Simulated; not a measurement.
# Short-range order in 80SiO₂–10CaO–10Al₂O₃ (mol %) glass

An 80SiO₂–10CaO–10Al₂O₃ (mol %) glass at 2.40 g/cm³. The cell comes from a melt at 4000 K, run with the pair potential of Pedone and co-workers (2006) and cooled to 300 K at 800 K/ps. After that cell and atoms were relaxed with PBE. g(r) compares the number of pairs at each distance with that of a uniform spread of atoms; distances are smeared by 0.09 Å. Other pairs aren't drawn.

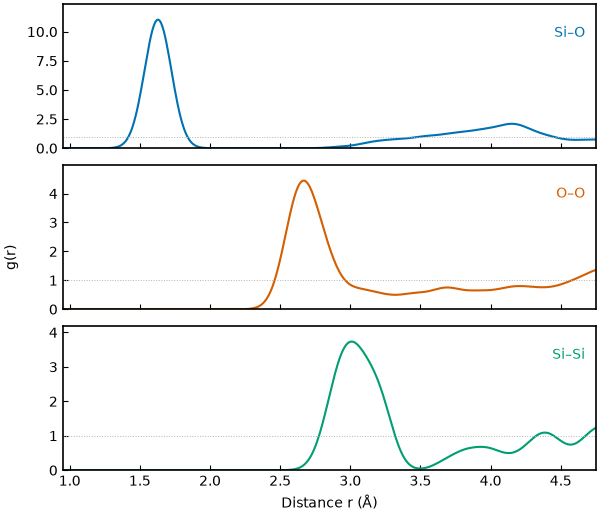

The Si–O bonds average 1.64 Å, with a spread of 0.03 Å, and no Si–O pair lies between 1.71 and 2.93 Å, so neighbours can be counted without a choice of cutoff: every Si atom has four. The first O–O peak is at 2.67 Å, 1.63 times the bond length; in a regular tetrahedron the edge is 1.63 times the distance from the centre to a corner. Beyond 4.8 Å, half the width of the box, the cell's own copies would show.

Values given without a source come from calculations.

The run (cell relaxation, PBE, CaAl2Si8O20, 62 atoms, k-mesh 1×1×1, cutoff 420 eV) took 64 s on 8 threads of Intel Xeon at 2.70GHz, shared host.
